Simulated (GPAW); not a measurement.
# Transmission: Cu chain with a Na atom on top of one atom

The transmission of a Cu chain with a Na atom on top of one atom, at zero bias (PBE in GPAW, DZP basis). The grey steps count the channels that the perfect lead has open at each energy, the most that could pass. The atoms stand where they were built, without relaxation. Both spins are treated alike.

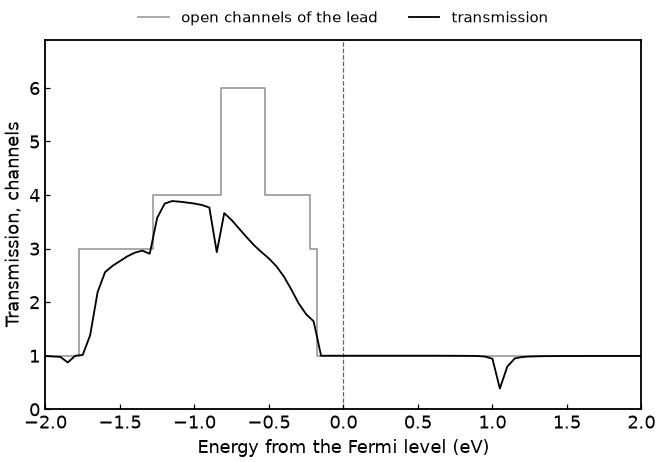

At the Fermi level the lead offers one channel for each spin, of which 0.999 gets through. That makes a conductance of 0.999 G₀ (G₀ = 2e²/h). From −0.1 to 0.9 eV over 95 % of what the lead offers passes. The leads are straight, evenly spaced chains, which a free chain of such atoms needn't be.

Unless a measurement is named, the values are calculated.

The run (GPAW, transmission, PBE, LCAO, NaCu11, 12 atoms, k-mesh 1×1×3, basis dzp, transverse mesh 1×1) took 34 s on 1 thread of Arm Neoverse V2, shared host.
